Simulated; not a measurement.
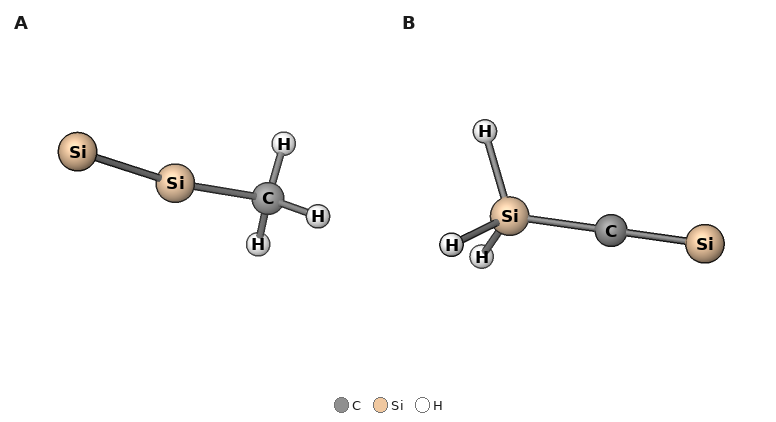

2 stationary structures of one formula. State: charge −1, singlet. Geometries: PBE0-D4/def2-TZVPD. Electronic energies: RHF-CCSD(T) (frozen core)/def2-TZVPPD, without zero-point energy. No frequency run is at hand to confirm each as a minimum.

**Rank them by energy, lowest first.**

B is lowest; A lies 27.3 kJ/mol above it.

Give E(B) − E(A) in kJ/mol at these levels too: PBE0-D4/def2-TZVPD; PBE0-D4/def2-TZVPPD; PBE-D4/def2-TZVPPD; ωB97M-V/def2-TZVPPD; B3LYP-D4/def2-TZVPPD; r2SCAN-D4/def2-TZVPPD; RHF-CCSD(T) (frozen core)/def2-TZVPPD.

```json
{"level": "PBE0-D4/def2-TZVPD", "E(B) − E(A) (kJ/mol)": "−13.0"}
{"level": "PBE0-D4/def2-TZVPPD", "E(B) − E(A) (kJ/mol)": "−11.3"}
{"level": "PBE-D4/def2-TZVPPD", "E(B) − E(A) (kJ/mol)": "−5.9"}
{"level": "ωB97M-V/def2-TZVPPD", "E(B) − E(A) (kJ/mol)": "−45.0"}
{"level": "B3LYP-D4/def2-TZVPPD", "E(B) − E(A) (kJ/mol)": "−40.8"}
{"level": "r2SCAN-D4/def2-TZVPPD", "E(B) − E(A) (kJ/mol)": "−21.1"}
{"level": "RHF-CCSD(T) (frozen core)/def2-TZVPPD", "E(B) − E(A) (kJ/mol)": "−27.3"}
```

Time and hardware: 14 timed runs behind this (inputs of 6 atoms) needed 1.9 to 28 s of wall time each (median 4 s), on 2 threads of Arm Neoverse V2. The hosts were shared with other jobs. The program was a development build.
